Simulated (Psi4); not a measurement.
**Run report: SnSiH6, single-point calculation**

System: SnSiH6.
Method: HF/def2-SVP, UHF, core potentials def2 (Psi4 1.11).

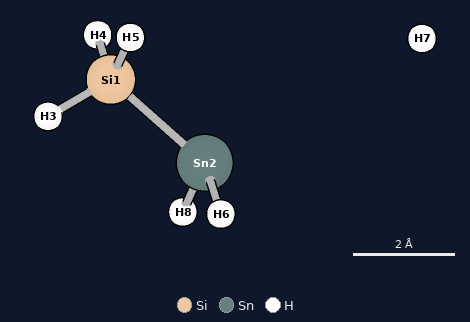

**Figure 1.** The structure (ball-and-stick view, seen at a tilt; atoms are numbered from 1 in the order of the input). Sticks mark near contacts. Bond lengths as drawn: H–Si 1.49 Å, H–Sn 1.71 Å and Si–Sn 2.56 Å.

Summary

| quantity | value |
| --- | --- |
| outcome | converged |
| total energy | −505.556303 hartree |
| basis functions | 74 |
| ⟨S²⟩ | 1.005 |
| HOMO | −8.30 eV |
| LUMO | 0.41 eV |
| dipole moment | 0.40 D |
| hardware | 1 thread of AMD EPYC (Zen 3), 32 GiB of memory available, shared host |
| wall time | 5.4 s |
| peak memory | 0.22 GiB |

Notes

Further notes kept with the run: spin contaminated. ⟨S²⟩ is 1.00 against 0.00 for a pure state: the solution is spin-contaminated.

The input (calc.py)
```python
import psi4

psi4.set_memory(1600000000)
psi4.set_num_threads(1)
psi4.set_output_file('run.log', False)

mol = psi4.geometry("""
0 1
Si
Sn 1 2.560417
H 1 1.486698 2 110.15022
H 1 1.486673 3 108.76654 2 120.88217
H 1 1.48672 4 108.76867 3 -118.30353
H 2 1.707653 1 110.7076 4 179.53744
H 2 5.122701 6 108.15678 1 121.53762
H 2 1.707586 6 108.15456 1 -121.54692
units angstrom
symmetry c1
""")

options = {'basis': 'def2-SVP', 'reference': 'uhf', 'guess_mix': True}
psi4.set_options(options)

psi4.set_options({'reference': 'uhf', 'stability_analysis': 'follow', 'max_attempts': 5})
psi4.energy('scf')
psi4.set_options({'stability_analysis': 'none', 'guess': 'read', 'guess_mix': False})

result = psi4.energy('hf')
print(f'total energy {result:.8f} hartree = {result * 27.211386:.5f} eV')
```

Launched with:
```bash
python calc.py
```

Output
```
h
    h
    h

    -----------------------------------------------------------------------

    Memory:     1.5 GiB
    Threads:    1
                ecpint, einsums, f̶o̶r̶t̶e̶, gauxc, gcp, g̶d̶m̶a̶, geometric, g̶p̶u̶_̶d̶f̶c̶c̶,
                i̶n̶t̶e̶g̶r̶a̶t̶o̶r̶x̶x̶, i̶p̶i̶, libefp, m̶d̶i̶, m̶p̶2̶d̶, m̶r̶c̶c̶, ooo,
                o̶p̶e̶n̶f̶e̶r̶m̶i̶o̶n̶p̶s̶i̶4̶, pcmsolver, p̶s̶i̶4̶f̶o̶c̶k̶c̶i̶, p̶s̶i̶x̶a̶s̶,
                p̶y̶e̶i̶n̶s̶u̶m̶s̶, r̶e̶s̶p̶, s̶i̶m̶i̶n̶t̶, s̶n̶s̶m̶p̶2̶,
                v̶2̶r̶d̶m̶_̶c̶a̶s̶s̶c̶f̶

   => Loading Basis Set <=

    Name: DEF2-SVP
    Role: ORBITAL
    Keyword: BASIS

    !!!  WARNING: ECP capability is in beta. Please check occupations closely.  !!!

         ---------------------------------------------------------
                                   SCF
                              UHF Reference
                        1 Threads,   1525 MiB Core
         ---------------------------------------------------------

  ==> Geometry <==

    Molecular point group: c1
    Full point group: C1

    Geometry (in Angstrom), charge = 0, multiplicity = 1:

       Center              X                  Y                   Z               Mass
    ------------   -----------------  -----------------  -----------------  -----------------
         SI           0.000140102303     0.020896941313    -2.054503731628    27.976926534650
         SN           0.000140102303     0.020896941313     0.505913268372   119.902201630000
         H            0.000140102303     1.416598129460    -2.566645446985     1.007825032230
         H           -1.207929086110    -0.677000570919    -2.568025403379     1.007825032230
         H            1.209265211299    -0.676267041627    -2.566670901687     1.007825032230
         H            1.389669744913     0.808730935527     1.109737529457     1.007825032230
         H           -0.035766269742    -4.768558365153     2.323024749601     1.007825032230
         H           -1.375937047138     0.830268784036     1.111866110091     1.007825032230

  Running in c1 symmetry.

  Rotational constants: A =      0.50339  B =      0.09161  C =      0.08267 [cm^-1]
  Rotational constants: A =  15091.27106  B =   2746.31290  C =   2478.42163 [MHz]
  Nuclear repulsion =  112.196924182852257

  Charge       = 0
  Multiplicity = 1
  Electrons    = 42
  Nalpha       = 21
  Nbeta        = 21

  ==> Algorithm <==

  SCF Algorithm Type is DF.
  DIIS enabled.
  MOM disabled.
  Fractional occupation disabled.
  Guess Type is SAD.
  Energy threshold   = 1.00e-06
  Density threshold  = 1.00e-06
  Integral threshold = 1.00e-12

  ==> Primary Basis <==

  Basis Set: DEF2-SVP
    Blend: DEF2-SVP
    Number of shells: 36
    Number of basis functions: 74
    Number of Cartesian functions: 77
    Spherical Harmonics?: true
    Max angular momentum: 2

  Core potential: DEF2-SVP
    Number of shells: 4
    Number of ECP primitives: 18
    Number of ECP core electrons: 28
    Max angular momentum: 3

   => Loading Basis Set <=

    Name: (DEF2-SVP AUX)
    Role: JKFIT
    Keyword: DF_BASIS_SCF

  ==> Integral Setup <==

  DFHelper Memory: AOs need 0.020 GiB; user supplied 1.118 GiB.
  SCF_SUBTYPE=INCORE selected. In-core MEM_DF algorithm will be used.
  Using in-core AOs.

  ==> MemDFJK: Density-Fitted J/K Matrices <==

    J tasked:                   Yes
    K tasked:                   Yes
    wK tasked:                   No
    Memory [MiB]:              1144
    Algorithm:                 Core
    Schwarz Cutoff:           1E-12
    Mask sparsity (%):       7.0489
    Fitting Condition:        1E-10

   => Auxiliary Basis Set <=

  Basis Set: (DEF2-SVP AUX)
    Blend: DEF2-UNIVERSAL-JKFIT
    Number of shells: 120
    Number of basis functions: 454
    Number of Cartesian functions: 584
    Spherical Harmonics?: true
    Max angular momentum: 5

  Minimum eigenvalue in the overlap matrix is 7.2325035009E-03.
  Reciprocal condition number of the overlap matrix is 1.6605209799E-03.
    Using symmetric orthogonalization.

  ==> Pre-Iterations <==

  SCF Guess: Superposition of Atomic Densities via on-the-fly atomic UHF (no occupation information).

   -------------------------
    Irrep   Nso     Nmo
   -------------------------
     A         74      74
   -------------------------
    Total      74      74
   -------------------------

  ==> Iterations <==

                           Total Energy        Delta E     RMS |[F,P]|

   @DF-UHF iter SAD:  -503.48890772014227   -5.03489e+02   0.00000e+00
  Mixing beta HOMO/LUMO orbitals (21,22)
   @DF-UHF iter   1:  -505.29471306233881   -1.80581e+00   2.91546e-03 DIIS/ADIIS
   @DF-UHF iter   2:  -505.38769780982483   -9.29847e-02   2.54973e-03 DIIS/ADIIS
   @DF-UHF iter   3:  -505.46947816387137   -8.17804e-02   1.82816e-03 DIIS/ADIIS
   @DF-UHF iter   4:  -505.53140068400705   -6.19225e-02   1.18820e-03 DIIS/ADIIS
   @DF-UHF iter   5:  -505.55557732317664   -2.41766e-02   2.39284e-04 DIIS/ADIIS
   @DF-UHF iter   6:  -505.55626280800055   -6.85485e-04   5.35397e-05 DIIS
   @DF-UHF iter   7:  -505.55629085303366   -2.80450e-05   2.66141e-05 DIIS
   @DF-UHF iter   8:  -505.55630040241027   -9.54938e-06   9.88345e-06 DIIS
   @DF-UHF iter   9:  -505.55630228093287   -1.87852e-06   4.45783e-06 DIIS
   @DF-UHF iter  10:  -505.55630263698288   -3.56050e-07   1.75567e-06 DIIS
   @DF-UHF iter  11:  -505.55630269897944   -6.19966e-08   5.19720e-07 DIIS
  Energy and wave function converged.

    Wavefunction stable under totally symmetric rotations.
    Lowest totally symmetric eigenvalue: 0.137069
    Lowest UHF->UHF stability eigenvalues:
       A 0.137069

    Stability analysis over.

  ==> Post-Iterations <==

   @Spin Contamination Metric:   1.004739445E+00
   @S^2 Expected:                0.000000000E+00
   @S^2 Observed:                1.004739445E+00
   @S   Expected:                0.000000000E+00
   @S   Observed:                0.000000000E+00

    Orbital Energies [Eh]
    ---------------------

    Alpha Occupied:

       1A    -68.761613     2A     -6.134268     3A     -5.857765
       4A     -4.244312     5A     -4.244084     6A     -4.243965
       7A     -4.047625     8A     -4.047433     9A     -4.044507
      10A     -1.314904    11A     -1.313958    12A     -1.310517
      13A     -1.309404    14A     -1.308442    15A     -0.727595
      16A     -0.607897    17A     -0.500546    18A     -0.492296
      19A     -0.486796    20A     -0.435983    21A     -0.381414

    Alpha Virtual:

      22A      0.015041    23A      0.130509    24A      0.139612
      25A      0.157770    26A      0.191765    27A      0.197554
      28A      0.208294    29A      0.300446    30A      0.349832
      31A      0.357452    32A      0.391568    33A      0.429274
      34A      0.461070    35A      0.463691    36A      0.506335
      37A      0.513983    38A      0.555249    39A      0.585175
      40A      0.599838    41A      0.618292    42A      0.691588
      43A      0.701784    44A      0.722240    45A      0.747100
      46A      0.759685    47A      0.785013    48A      0.901151
      49A      1.009344    50A      1.137114    51A      1.159824
      52A      1.162711    53A      1.594604    54A      1.594610
      55A      1.594976    56A      1.631099    57A      1.678452
      58A      1.733076    59A      1.747498    60A      1.787938
      61A      1.838281    62A      1.900327    63A      1.920304
      64A      1.995060    65A      1.996433    66A      2.085873
      67A      2.202274    68A      2.263667    69A      2.478424
      70A      2.479794    71A     15.048450    72A     15.382794
      73A     15.452014    74A     52.315924

    Beta Occupied:

       1A    -68.761897     2A     -6.134714     3A     -5.862580
       4A     -4.245220     5A     -4.244388     6A     -4.244177
       7A     -4.054351     8A     -4.047981     9A     -4.047975
      10A     -1.318251    11A     -1.317736    12A     -1.316477
      13A     -1.313147    14A     -1.311446    15A     -0.738540
      16A     -0.644875    17A     -0.493486    18A     -0.492477
      19A     -0.444532    20A     -0.396175    21A     -0.304913

    Beta Virtual:

      22A      0.070779    23A      0.117082    24A      0.119733
      25A      0.140361    26A      0.184050    27A      0.185985
      28A      0.204608    29A      0.284665    30A      0.334066
      31A      0.347592    32A      0.352548    33A      0.419220
      34A      0.448765    35A      0.449760    36A      0.497370
      37A      0.499503    38A      0.540303    39A      0.567930
      40A      0.598186    41A      0.687620    42A      0.688050
      43A      0.715097    44A      0.745490    45A      0.749378
      46A      0.762858    47A      0.779754    48A      0.892522
      49A      0.999299    50A      1.130414    51A      1.157281
      52A      1.162133    53A      1.630271    54A      1.675636
      55A      1.725287    56A      1.725290    57A      1.725640
      58A      1.730858    59A      1.744445    60A      1.784385
      61A      1.834241    62A      1.897147    63A      1.919158
      64A      1.994632    65A      1.994832    66A      2.082859
      67A      2.198316    68A      2.262765    69A      2.476453
      70A      2.479982    71A     15.034113    72A     15.379592
      73A     15.449013    74A     52.313953

    Final Occupation by Irrep:
              A
    DOCC [    21 ]
    SOCC [     0 ]
    NA   [    21 ]
    NB   [    21 ]

  @DF-UHF Final Energy:  -505.55630269897944

   => Energetics <=

    Nuclear Repulsion Energy =            112.1969241828522570
    One-Electron Energy =               -1003.9558437814246190
    Two-Electron Energy =                 386.2026168995928970
    Total Energy =                       -505.5563026989794366

  UHF NO Occupations:
  HONO-2 :   19  A 1.9997011
  HONO-1 :   20  A 1.9979289
  HONO-0 :   21  A 1.0288249
  LUNO+0 :   22  A 0.9711751
  LUNO+1 :   23  A 0.0020711
  LUNO+2 :   24  A 0.0002989
  LUNO+3 :   25  A 0.0002349

Computation Completed

Properties will be evaluated at   0.000000,   0.000000,   0.000000 [a0]

Properties computed using the SCF density matrix

 Multipole Moments:

 ------------------------------------------------------------------------------------
     Multipole            Electronic (a.u.)      Nuclear  (a.u.)        Total (a.u.)
 ------------------------------------------------------------------------------------

 L = 1.  Multiply by 2.5417464519 to convert [e a0] to [Debye]
 Dipole X            :          0.0272836           -0.0293166           -0.0020330
 Dipole Y            :          4.2153892           -4.3727095           -0.1573204
 Dipole Z            :         39.2659828          -39.2867895           -0.0208068
 Magnitude           :                                                    0.1587034

 ------------------------------------------------------------------------------------

	total time  =          3 seconds =       0.05 minutes

   => Loading Basis Set <=

    Name: DEF2-SVP
    Role: ORBITAL
    Keyword: BASIS

    !!!  WARNING: ECP capability is in beta. Please check occupations closely.  !!!

         ---------------------------------------------------------
                                   SCF
                              UHF Reference
                        1 Threads,   1525 MiB Core
         ---------------------------------------------------------

  ==> Geometry <==

    Molecular point group: c1
    Full point group: C1

    Geometry (in Angstrom), charge = 0, multiplicity = 1:

       Center              X                  Y                   Z               Mass
    ------------   -----------------  -----------------  -----------------  -----------------
         SI           0.000140102303     0.020896941313    -2.054503731628    27.976926534650
         SN           0.000140102303     0.020896941313     0.505913268372   119.902201630000
         H            0.000140102303     1.416598129460    -2.566645446985     1.007825032230
         H           -1.207929086110    -0.677000570919    -2.568025403379     1.007825032230
         H            1.209265211299    -0.676267041627    -2.566670901687     1.007825032230
         H            1.389669744913     0.808730935527     1.109737529457     1.007825032230
         H           -0.035766269742    -4.768558365153     2.323024749601     1.007825032230
         H           -1.375937047138     0.830268784036     1.111866110091     1.007825032230

  Running in c1 symmetry.

  Rotational constants: A =      0.50339  B =      0.09161  C =      0.08267 [cm^-1]
  Rotational constants: A =  15091.27106  B =   2746.31290  C =   2478.42163 [MHz]
  Nuclear repulsion =  112.196924182852257

  Charge       = 0
  Multiplicity = 1
  Electrons    = 42
  Nalpha       = 21
  Nbeta        = 21

  ==> Algorithm <==

  SCF Algorithm Type is DF.
  DIIS enabled.
  MOM disabled.
  Fractional occupation disabled.
  Guess Type is READ.
  Energy threshold   = 1.00e-06
  Density threshold  = 1.00e-06
  Integral threshold = 1.00e-12

  ==> Primary Basis <==

  Basis Set: DEF2-SVP
    Blend: DEF2-SVP
    Number of shells: 36
    Number of basis functions: 74
    Number of Cartesian functions: 77
    Spherical Harmonics?: true
    Max angular momentum: 2

  Core potential: DEF2-SVP
    Number of shells: 4
    Number of ECP primitives: 18
    Number of ECP core electrons: 28
    Max angular momentum: 3

   => Loading Basis Set <=

    Name: (DEF2-SVP AUX)
    Role: JKFIT
    Keyword: DF_BASIS_SCF

   => Loading Basis Set <=

    Name: DEF2-SVP
    Role: ORBITAL
    Keyword: BASIS

    !!!  WARNING: ECP capability is in beta. Please check occupations closely.  !!!

  Reading orbitals from file scr/run.default.12316.180.npy, no projection.

  ==> Integral Setup <==

  DFHelper Memory: AOs need 0.020 GiB; user supplied 1.118 GiB.
  SCF_SUBTYPE=INCORE selected. In-core MEM_DF algorithm will be used.
  Using in-core AOs.

  ==> MemDFJK: Density-Fitted J/K Matrices <==

    J tasked:                   Yes
    K tasked:                   Yes
    wK tasked:                   No
    Memory [MiB]:              1144
    Algorithm:                 Core
    Schwarz Cutoff:           1E-12
    Mask sparsity (%):       7.0489
    Fitting Condition:        1E-10

   => Auxiliary Basis Set <=

  Basis Set: (DEF2-SVP AUX)
    Blend: DEF2-UNIVERSAL-JKFIT
    Number of shells: 120
    Number of basis functions: 454
    Number of Cartesian functions: 584
    Spherical Harmonics?: true
    Max angular momentum: 5

  Minimum eigenvalue in the overlap matrix is 7.2325035009E-03.
  Reciprocal condition number of the overlap matrix is 1.6605209799E-03.
    Using symmetric orthogonalization.

  ==> Pre-Iterations <==

  SCF Guess: Orbitals guess was supplied from a previous computation.

   -------------------------------------------------------
    Irrep   Nso     Nmo     Nalpha   Nbeta   Ndocc  Nsocc
   -------------------------------------------------------
     A         74      74      21      21      21       0
   -------------------------------------------------------
    Total      74      74      21      21      21       0
   -------------------------------------------------------

  ==> Iterations <==

                           Total Energy        Delta E     RMS |[F,P]|

   @DF-UHF iter   0:  -505.55630270321774   -5.05556e+02   2.12711e-07
   @DF-UHF iter   1:  -505.55630270373797   -5.20231e-10   1.38582e-07 DIIS
  Energy and wave function converged.

  ==> Post-Iterations <==

   @Spin Contamination Metric:   1.004740626E+00
   @S^2 Expected:                0.000000000E+00
   @S^2 Observed:                1.004740626E+00
   @S   Expected:                0.000000000E+00
   @S   Observed:                0.000000000E+00

    Orbital Energies [Eh]
    ---------------------

    Alpha Occupied:

       1A    -68.761609     2A     -6.134265     3A     -5.857762
       4A     -4.244309     5A     -4.244081     6A     -4.243961
       7A     -4.047623     8A     -4.047430     9A     -4.044504
      10A     -1.314901    11A     -1.313956    12A     -1.310514
      13A     -1.309401    14A     -1.308439    15A     -0.727592
      16A     -0.607896    17A     -0.500553    18A     -0.492292
      19A     -0.486794    20A     -0.435985    21A     -0.381412

    Alpha Virtual:

      22A      0.015043    23A      0.130511    24A      0.139615
      25A      0.157772    26A      0.191767    27A      0.197557
      28A      0.208296    29A      0.300448    30A      0.349834
      31A      0.357455    32A      0.391570    33A      0.429276
      34A      0.461072    35A      0.463693    36A      0.506337
      37A      0.513986    38A      0.555252    39A      0.585171
      40A      0.599842    41A      0.618294    42A      0.691591
      43A      0.701785    44A      0.722243    45A      0.747102
      46A      0.759687    47A      0.785016    48A      0.901152
      49A      1.009344    50A      1.137117    51A      1.159826
      52A      1.162714    53A      1.594596    54A      1.594602
      55A      1.594969    56A      1.631102    57A      1.678451
      58A      1.733078    59A      1.747499    60A      1.787938
      61A      1.838281    62A      1.900326    63A      1.920306
      64A      1.995063    65A      1.996435    66A      2.085873
      67A      2.202274    68A      2.263670    69A      2.478426
      70A      2.479797    71A     15.048452    72A     15.382797
      73A     15.452017    74A     52.315927

    Beta Occupied:

       1A    -68.761894     2A     -6.134711     3A     -5.862577
       4A     -4.245218     5A     -4.244385     6A     -4.244174
       7A     -4.054348     8A     -4.047979     9A     -4.047972
      10A     -1.318248    11A     -1.317733    12A     -1.316474
      13A     -1.313144    14A     -1.311443    15A     -0.738538
      16A     -0.644873    17A     -0.493485    18A     -0.492475
      19A     -0.444527    20A     -0.396172    21A     -0.304914

    Beta Virtual:

      22A      0.070782    23A      0.117085    24A      0.119735
      25A      0.140363    26A      0.184051    27A      0.185987
      28A      0.204609    29A      0.284666    30A      0.334068
      31A      0.347594    32A      0.352550    33A      0.419222
      34A      0.448767    35A      0.449762    36A      0.497372
      37A      0.499505    38A      0.540304    39A      0.567932
      40A      0.598189    41A      0.687622    42A      0.688052
      43A      0.715100    44A      0.745492    45A      0.749379
      46A      0.762856    47A      0.779755    48A      0.892525
      49A      0.999303    50A      1.130416    51A      1.157282
      52A      1.162135    53A      1.630273    54A      1.675639
      55A      1.725282    56A      1.725284    57A      1.725635
      58A      1.730860    59A      1.744446    60A      1.784387
      61A      1.834244    62A      1.897150    63A      1.919160
      64A      1.994634    65A      1.994833    66A      2.082861
      67A      2.198318    68A      2.262767    69A      2.476454
      70A      2.479985    71A     15.034115    72A     15.379595
      73A     15.449016    74A     52.313956

    Final Occupation by Irrep:
              A
    DOCC [    21 ]
    SOCC [     0 ]
    NA   [    21 ]
    NB   [    21 ]

  @DF-UHF Final Energy:  -505.55630270373797

   => Energetics <=

    Nuclear Repulsion Energy =            112.1969241828522570
    One-Electron Energy =               -1003.9558881004975319
    Two-Electron Energy =                 386.2026612139072768
    Total Energy =                       -505.5563027037379698

  UHF NO Occupations:
  HONO-2 :   19  A 1.9997011
  HONO-1 :   20  A 1.9979286
  HONO-0 :   21  A 1.0288232
  LUNO+0 :   22  A 0.9711768
  LUNO+1 :   23  A 0.0020714
  LUNO+2 :   24  A 0.0002989
  LUNO+3 :   25  A 0.0002352

Computation Completed

Properties will be evaluated at   0.000000,   0.000000,   0.000000 [a0]

Properties computed using the SCF density matrix

 Multipole Moments:

 ------------------------------------------------------------------------------------
     Multipole            Electronic (a.u.)      Nuclear  (a.u.)        Total (a.u.)
 ------------------------------------------------------------------------------------

 L = 1.  Multiply by 2.5417464519 to convert [e a0] to [Debye]
 Dipole X            :          0.0272825           -0.0293166           -0.0020340
 Dipole Y            :          4.2153938           -4.3727095           -0.1573158
 Dipole Z            :         39.2659816          -39.2867895           -0.0208080
 Magnitude           :                                                    0.1586989

 ------------------------------------------------------------------------------------

	total time  =          1 seconds =       0.02 minutes
```

Standard output
```
total energy -505.55630270 hartree = -13756.88770 eV
```
